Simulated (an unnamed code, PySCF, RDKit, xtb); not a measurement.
# Isomers of C3H11AlSe, a sample narrowed down, part 2 of 3

Which of a sample of isomers of C3H11AlSe is the most stable in the gas at 298.15 K, and what are its properties? The sample is small against all isomers, and the most stable one of this formula need not be in it.

xtb, the unnamed code and PySCF; isolated molecules.

### Step 6. Relaxing the best candidates

4 candidates are relaxed at PBE0-D4/def2-SVP (chosen among the lowest in one piece). The first, c377b:

input.yaml

```yaml
crystal:
  periodic: [false, false, false]
  atoms:
    - {symbol: C, position_ang: [-1.972492, 1.643579, 1.396961]}
    - {symbol: C, position_ang: [-1.729609, -1.778136, 1.035858]}
    - {symbol: C, position_ang: [1.084865, 0.230086, 0.651783]}
    - {symbol: Al, position_ang: [-0.882426, 0.027099, 0.929563]}
    - {symbol: Se, position_ang: [-1.460222, 0.294618, -1.864280]}
    - {symbol: H, position_ang: [-1.620050, 2.570922, 0.928861]}
    - {symbol: H, position_ang: [-3.036215, 1.550448, 1.145053]}
    - {symbol: H, position_ang: [-1.942017, 1.830077, 2.475489]}
    - {symbol: H, position_ang: [-1.227487, -2.513626, 0.395613]}
    - {symbol: H, position_ang: [-1.697875, -2.192717, 2.048340]}
    - {symbol: H, position_ang: [-2.787077, -1.781094, 0.744032]}
    - {symbol: H, position_ang: [1.365463, 1.198997, 0.220091]}
    - {symbol: H, position_ang: [1.496207, -0.538050, -0.014415]}
    - {symbol: H, position_ang: [1.647863, 0.144698, 1.587738]}
    - {symbol: H, position_ang: [-1.179704, 1.702597, -1.747302]}
    - {symbol: H, position_ang: [-2.839018, 0.514250, -1.511318]}
basis:
  gaussian: {orbitals: def2-SVP}
hamiltonian: {xc: pbe0, dispersion: d4}
scf: {lower_state_search: off}
relax: {f_tol: 0.006}
```

Started as:

```bash
dft run input.yaml --threads 2 --pin off --max-ram 6090MiB --events-out events.jsonl --progress --plain --runs-dir runs
```

Output (excerpt; [...] marks lines left out):

```text
Warning: RAYON_NUM_THREADS=2 ignored (pool sized by the plan → 2); use --threads N
[...]
Functional definition: PBE0
  name "PBE0"
[...]
1592 factors; integrals over basis functions are off by at most 3.8e-4 eV
[...]
mean field -75210.29291063 eV, -2763.9272850982 hartree, gradient 4.7e-6 eV, S^2 0.000000; 0 other end points of the search recorded, 0 dependent functions left out
[...]
Atom 12 at     1.499279    -0.564993     0.030767 Å, force    -0.001078     0.000335    -0.000201 eV/Å
Atom 13 at     1.499480     0.128934     1.655276 Å, force    -0.001432     0.000035    -0.000863 eV/Å
Atom 14 at    -1.191528     1.729041    -1.972363 Å, force     0.001699    -0.001108    -0.000134 eV/Å
Atom 15 at    -2.897714     0.509854    -1.739028 Å, force     0.000674    -0.001980    -0.000138 eV/Å
Dipole moment:    -0.229245     0.216724    -0.544104 e Å
Checks for a lower state left out: stability, starts, cluster_reference, orbital_swaps, neighbouring_geometries, increment
```

Wall time 39 s (2 threads of Arm Neoverse V2, shared host); peak memory 0.39 GiB.

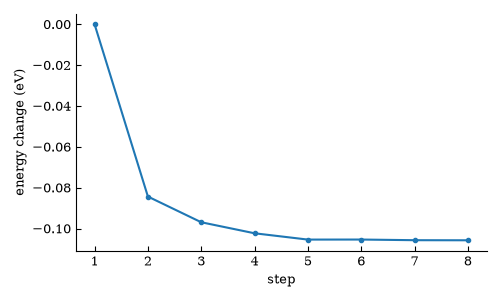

Energy along the run, all evaluated steps.

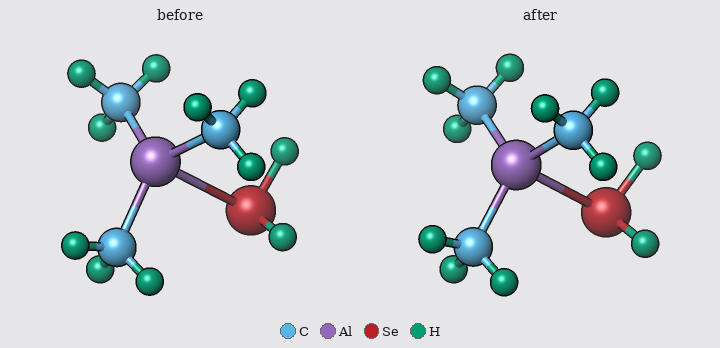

Before and after, at one scale.

After the run. Bond lengths: C1–Al4 1.977 Å, C2–Al4 1.977 Å, C3–Al4 1.977 Å, Al4–Se5 2.743 Å, C1–H6 1.104 Å, C1–H7 1.104 Å, C1–H8 1.105 Å, C2–H9 1.103 Å, C2–H10 1.105 Å, C2–H11 1.104 Å, C3–H12 1.104 Å, C3–H13 1.103 Å, C3–H14 1.105 Å, Se5–H15 1.471 Å, Se5–H16 1.471 Å. Some angles: C1–Al4–C2 118.3°, C1–Al4–C3 118.3°, C1–Al4–Se5 98.9°, C2–Al4–C3 118.7°, C2–Al4–Se5 96.4°, C3–Al4–Se5 96.4°, Al4–C1–H6 113.1°, Al4–C1–H7 113.1°, Al4–C1–H8 110.0°, Al4–C2–H9 113.3°.

### Step 7. The relaxed candidates

```tsv
label	spin	r2SCAN-D4/def2-SVP (kcal/mol)	PBE0-D4/def2-SVP, relaxed (kcal/mol)	time
c377b	singlet	0.0	0.0	39 s
c973a	singlet	15.5	12.5	85 s
c651d	singlet	14.8	13.7	69 s
c651a	singlet	16.7	13.8	3.1 min
```

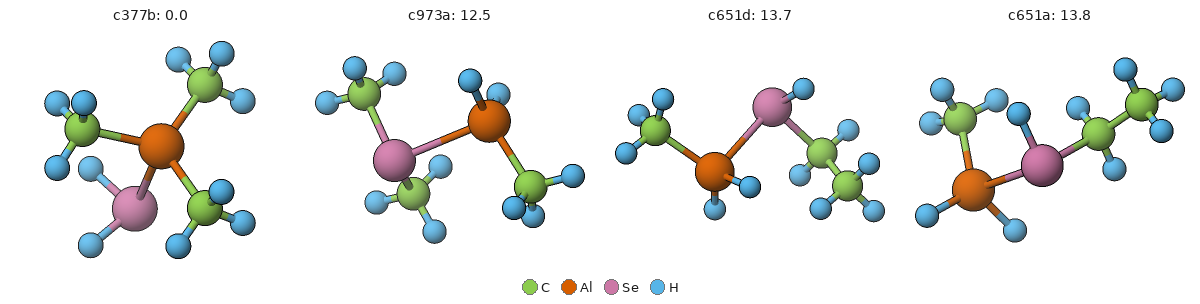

The relaxed structures, with energies at PBE0-D4/def2-SVP in kcal/mol.

### Step 8. Are they minima? Harmonic frequencies

The lowest few go on as finalists. In this search the thermal terms come from GFN2-xTB at its own nearest minimum. The first, c377b:

start.xyz

```xyz
16
c377b
C     -1.948545     1.617751     1.451354
C     -1.708008    -1.742165     1.029698
C      1.041909     0.222618     0.653481
Al    -0.922148     0.057295     0.802776
Se    -1.450699     0.283874    -1.878812
H     -1.588184     2.575819     1.038708
H     -3.028851     1.545589     1.237472
H     -1.856604     1.701133     2.549610
H     -1.220740    -2.511944     0.407373
H     -1.587168    -2.070377     2.078239
H     -2.791111    -1.777087     0.820919
H      1.370837     1.198406     0.256598
H      1.499279    -0.564993     0.030767
H      1.499480     0.128934     1.655276
H     -1.191528     1.729041    -1.972363
H     -2.897714     0.509854    -1.739028
```

Started as:

```bash
xtb start.xyz --gfn 2 --ohess tight
```

Output (excerpt; [...] marks lines left out):

```text
[...]
         ::                     SUMMARY                     ::
         :::::::::::::::::::::::::::::::::::::::::::::::::::::
         :: total energy             -16.220063853839 Eh    ::
         :: gradient norm              0.000117681180 Eh/a0 ::
         :: HOMO-LUMO gap              3.081217252670 eV    ::
         ::.................................................::
         :: SCC energy               -16.406709875937 Eh    ::
         :: -> isotropic ES            0.037669958934 Eh    ::
         :: -> anisotropic ES          0.006545302573 Eh    ::
         :: -> anisotropic XC          0.000834169308 Eh    ::
         :: -> dispersion             -0.009440285286 Eh    ::
         :: repulsion energy           0.186646022098 Eh    ::
         :: add. restraining           0.000000000000 Eh    ::
         :: total charge               0.000000000000 e     ::
         :::::::::::::::::::::::::::::::::::::::::::::::::::::
[...]
          | TOTAL ENERGY              -16.220063853840 Eh   |
          | TOTAL ENTHALPY            -16.091615120064 Eh   |
          | TOTAL FREE ENERGY         -16.144203508084 Eh   |
          | GRADIENT NORM               0.000117718241 Eh/α |
[...]
```

### Step 9. Thermal terms of the finalists

As xtb prints them, at 298.15 K, with its own treatment of low modes:

```tsv
label	SMILES	spin	lowest mode (cm⁻¹)	zero-point (kcal/mol)	G − E (kcal/mol)
c377b	[CH3][Al]([CH3])([CH3])[SeH2] ‡	singlet	35i	72.2	47.6
c973a	[CH3][AlH2][Se]([CH3])[CH3] ‡	singlet	43i	74.6	52.3
c651d	[CH3][CH2][SeH][AlH2][CH3] ‡	singlet	19	73.9	51.0
c651a	[CH3][CH2][SeH][AlH2][CH3] ‡	singlet	41	74.1	51.5
```

‡ marks the bonded skeleton alone, with all bonds drawn single: no Lewis structure was assigned that passes a check against the bond lengths.

c377b, c973a keep an imaginary mode, a small one that points to a nearly free motion; the harmonic terms are rough for it.

### Step 10. The final energy

Each finalist gets a single point at CCSD(T)/def2-SVP + MP2/def2-TZVPP - MP2/def2-SVP.

c377b, CCSD(T)/def2-SVP:

input.yaml

```yaml
crystal:
  periodic: [false, false, false]
  atoms:
    - {symbol: C, position_ang: [-1.948545, 1.617751, 1.451354]}
    - {symbol: C, position_ang: [-1.708008, -1.742165, 1.029698]}
    - {symbol: C, position_ang: [1.041909, 0.222618, 0.653481]}
    - {symbol: Al, position_ang: [-0.922148, 0.057295, 0.802776]}
    - {symbol: Se, position_ang: [-1.450699, 0.283874, -1.878812]}
    - {symbol: H, position_ang: [-1.588184, 2.575819, 1.038708]}
    - {symbol: H, position_ang: [-3.028851, 1.545589, 1.237472]}
    - {symbol: H, position_ang: [-1.856604, 1.701133, 2.549610]}
    - {symbol: H, position_ang: [-1.220740, -2.511944, 0.407373]}
    - {symbol: H, position_ang: [-1.587168, -2.070377, 2.078239]}
    - {symbol: H, position_ang: [-2.791111, -1.777087, 0.820919]}
    - {symbol: H, position_ang: [1.370837, 1.198406, 0.256598]}
    - {symbol: H, position_ang: [1.499279, -0.564993, 0.030767]}
    - {symbol: H, position_ang: [1.499480, 0.128934, 1.655276]}
    - {symbol: H, position_ang: [-1.191528, 1.729041, -1.972363]}
    - {symbol: H, position_ang: [-2.897714, 0.509854, -1.739028]}
basis:
  gaussian:
    orbitals: def2-SVP
correlation:
  method: ccsd_t
  frozen_orbitals: {C: 1, H: 0, Se: 9, Al: 5}
```

Started as:

```bash
dft run input.yaml --threads 2 --pin off --max-ram 6090MiB --events-out events.jsonl --progress --plain --runs-dir runs
```

Output (excerpt; [...] marks lines left out):

```text
Warning: RAYON_NUM_THREADS=2 ignored (pool sized by the plan → 2); use --threads N
Functional definition: HF
  name "HF"
[...]
1481 factors; integrals over basis functions are off by at most 1.3e-3 eV
[...]
mean field -75139.47391210 eV, -2761.3247349051 hartree, gradient 4.3e-6 eV, S^2 0.000000; 0 other end points of the search recorded, 0 dependent functions left out
17 core orbitals not correlated: weight in the atoms' cores, before any rotation towards them, 1.000 or more for the frozen orbitals, at most 0.000 for the correlated occupied ones
reference -75139.47391210 eV, -2761.3247349051 hartree; 21, 21 occupied and 109, 109 virtual orbitals, 1481 factors
second order -20.80255198 eV of doubles, -0.00000000 eV of singles
cycle   1  -22.01651807 eV  change    -1.2e0 eV  update   9.2e-2
[...]
cycle   8  -22.67750803 eV  change   -2.7e-5 eV  update   2.8e-5
perturbative correction -0.60514209 eV, -0.0222385617 hartree
Total energy: -75162.75656223 eV, -2762.1803565156 hartree
```

It took 61 s on 2 threads of Arm Neoverse V2, shared host; peak memory 1.2 GiB.

### Step 11. c377b at MP2/def2-TZVPP

input.yaml: that of step 10 with these lines changed.

```diff
@@ -20,6 +20,3 @@
 basis:
-  gaussian:
-    orbitals: def2-SVP
-correlation:
-  method: ccsd_t
-  frozen_orbitals: {C: 1, H: 0, Se: 9, Al: 5}
+  gaussian: {orbitals: def2-TZVPP}
+correlation: {method: mp2, frozen_orbitals: {C: 1, H: 0, Se: 9, Al: 5}}
```

Started as:

```bash
dft run input.yaml --threads 2 --pin off --max-ram 6090MiB --events-out events.jsonl --progress --plain --runs-dir runs
```

Output (excerpt; [...] marks lines left out):

```text
Warning: RAYON_NUM_THREADS=2 ignored (pool sized by the plan → 2); use --threads N
[... 2 set-up lines as earlier in the session ...]
[...]
1951 factors; integrals over basis functions are off by at most 1.2e-3 eV
[...]
mean field -75153.43058248 eV, -2761.8376330812 hartree, gradient 6.7e-6 eV, S^2 0.000000; 0 other end points of the search recorded, 0 dependent functions left out
17 core orbitals not correlated: weight in the atoms' cores, before any rotation towards them, 1.000 or more for the frozen orbitals, at most 0.000 for the correlated occupied ones
reference -75153.43058248 eV, -2761.8376330812 hartree; 21, 21 occupied and 299, 299 virtual orbitals, 1951 factors
second order -25.14320679 eV of doubles, -0.00000000 eV of singles
Total energy: -75178.57378926 eV, -2762.7616288879 hartree
```

It took 17 s on 2 threads of Arm Neoverse V2, shared host; peak memory 1.1 GiB.

### Step 12. c973a at CCSD(T)/def2-SVP

input.yaml

```yaml
crystal:
  periodic: [false, false, false]
  atoms:
    - {symbol: C, position_ang: [0.664125, -2.570459, 3.006258]}
    - {symbol: C, position_ang: [-1.636341, -1.570605, -0.095106]}
    - {symbol: C, position_ang: [0.063305, 0.723468, -0.741436]}
    - {symbol: Al, position_ang: [1.376907, -1.410743, 1.575019]}
    - {symbol: Se, position_ang: [-0.745284, -0.106823, 0.812935]}
    - {symbol: H, position_ang: [-0.125255, -3.255245, 2.651958]}
    - {symbol: H, position_ang: [0.256783, -1.994481, 3.854087]}
    - {symbol: H, position_ang: [1.468352, -3.207585, 3.414789]}
    - {symbol: H, position_ang: [2.276642, -0.135323, 1.957982]}
    - {symbol: H, position_ang: [1.647938, -2.068756, 0.125404]}
    - {symbol: H, position_ang: [-2.418227, -1.174803, -0.756209]}
    - {symbol: H, position_ang: [-0.894292, -2.153564, -0.657178]}
    - {symbol: H, position_ang: [-2.091140, -2.199685, 0.681349]}
    - {symbol: H, position_ang: [0.699060, 1.538102, -0.370730]}
    - {symbol: H, position_ang: [0.681467, -0.016731, -1.267053]}
    - {symbol: H, position_ang: [-0.720812, 1.127538, -1.394678]}
basis:
  gaussian: {orbitals: def2-SVP}
correlation: {method: ccsd_t, frozen_orbitals: {C: 1, H: 0, Se: 9, Al: 5}}
```

Started as:

```bash
dft run input.yaml --threads 2 --pin off --max-ram 6090MiB --events-out events.jsonl --progress --plain --runs-dir runs
```

Output (excerpt; [...] marks lines left out):

```text
Warning: RAYON_NUM_THREADS=2 ignored (pool sized by the plan → 2); use --threads N
[... 2 set-up lines as earlier in the session ...]
[...]
1479 factors; integrals over basis functions are off by at most 1.1e-3 eV
[...]
mean field -75138.92659666 eV, -2761.3046214334 hartree, gradient 6.2e-6 eV, S^2 0.000000; 0 other end points of the search recorded, 0 dependent functions left out
17 core orbitals not correlated: weight in the atoms' cores, before any rotation towards them, 1.000 or more for the frozen orbitals, at most 0.000 for the correlated occupied ones
reference -75138.92659666 eV, -2761.3046214334 hartree; 21, 21 occupied and 109, 109 virtual orbitals, 1479 factors
second order -20.74187066 eV of doubles, -0.00000000 eV of singles
cycle   1  -21.88112120 eV  change    -1.1e0 eV  update   9.7e-2
[...]
cycle   8  -22.59787761 eV  change   -1.4e-5 eV  update   3.8e-5
perturbative correction -0.62750885 eV, -0.0230605247 hartree
Total energy: -75162.15198311 eV, -2762.1581386428 hartree
```

It took 61 s on 2 threads of Arm Neoverse V2, shared host; peak memory 1.2 GiB.

### Step 13. Putting it together

Energies in kcal/mol from c377b; G adds the thermal terms to the CCSD(T)/def2-SVP + MP2/def2-TZVPP - MP2/def2-SVP energy. The columns left of the relaxed level are at the tight-binding geometries.

```tsv
label	SMILES	spin	GFN2-xTB	HF/STO-3G	r2SCAN-D4/def2-SVP	PBE0-D4/def2-SVP	HF/def2-SVP	MP2/def2-SVP	CCSD(T)/def2-SVP + MP2/def2-TZVPP - MP2/def2-SVP	G	share at equilibrium	T1
c377b	[CH3][Al]([CH3])([CH3])[SeH2] ‡	singlet	0.0	0.0	0.0	0.0	0.0	0.0	0.0	0.0	100.0 %	0.008
c973a	[CH3][AlH2][Se]([CH3])[CH3] ‡	singlet	-26.2	18.2	15.5	12.5	12.6	14.0	11.4	16.1	< 0.1 %	0.008
c651d	[CH3][CH2][SeH][AlH2][CH3] ‡	singlet	-26.0	20.9	14.8	13.7	13.0	14.2	14.9	18.3	< 0.1 %	0.008
c651a	[CH3][CH2][SeH][AlH2][CH3] ‡	singlet	-25.0	24.1	16.7	13.8	12.7	14.0	15.0	18.9	< 0.1 %	0.008
```

‡ marks the bonded skeleton alone, with all bonds drawn single: no Lewis structure was assigned that passes a check against the bond lengths.

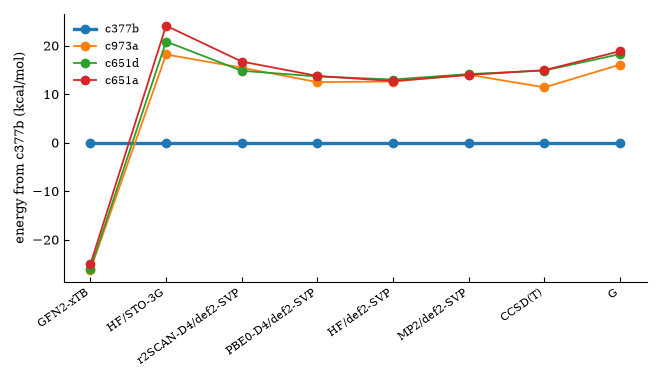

The finalists at each level, measured from c377b.

Lowest found: c377b, `[CH3][Al]([CH3])([CH3])[SeH2]` ‡, a singlet. Bond lengths: C1–Al4 1.977 Å, C2–Al4 1.977 Å, C3–Al4 1.977 Å, Al4–Se5 2.743 Å, C1–H6 1.104 Å, C1–H7 1.104 Å, C1–H8 1.105 Å, C2–H9 1.103 Å, C2–H10 1.105 Å, C2–H11 1.104 Å, C3–H12 1.104 Å, C3–H13 1.103 Å, C3–H14 1.105 Å, Se5–H15 1.471 Å, Se5–H16 1.471 Å. Some angles: C1–Al4–C2 118.3°, C1–Al4–C3 118.3°, C1–Al4–Se5 98.9°, C2–Al4–C3 118.7°, C2–Al4–Se5 96.4°, C3–Al4–Se5 96.4°, Al4–C1–H6 113.1°, Al4–C1–H7 113.1°, Al4–C1–H8 110.0°, Al4–C2–H9 113.3°.

```xyz
16

C    -1.9485    1.6178    1.4514
C    -1.7080   -1.7422    1.0297
C     1.0419    0.2226    0.6535
Al   -0.9221    0.0573    0.8028
Se   -1.4507    0.2839   -1.8788
H    -1.5882    2.5758    1.0387
H    -3.0289    1.5456    1.2375
H    -1.8566    1.7011    2.5496
H    -1.2207   -2.5119    0.4074
H    -1.5872   -2.0704    2.0782
H    -2.7911   -1.7771    0.8209
H     1.3708    1.1984    0.2566
H     1.4993   -0.5650    0.0308
H     1.4995    0.1289    1.6553
H    -1.1915    1.7290   -1.9724
H    -2.8977    0.5099   -1.7390
```

‡ marks the bonded skeleton alone, with all bonds drawn single: no Lewis structure was assigned that passes a check against the bond lengths.

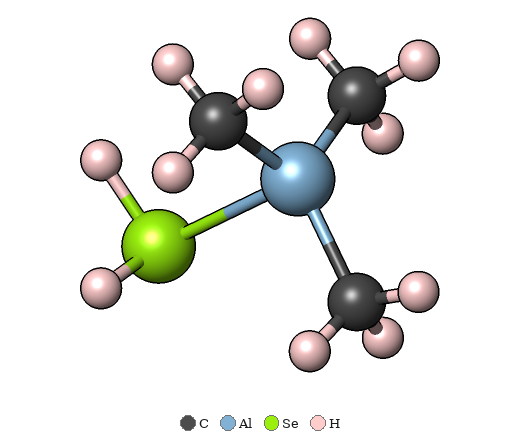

The lowest structure found, seen from a chosen angle (carbon dark grey, aluminium light blue, selenium green, hydrogen pink).

(Continued in part 3 of 3.)
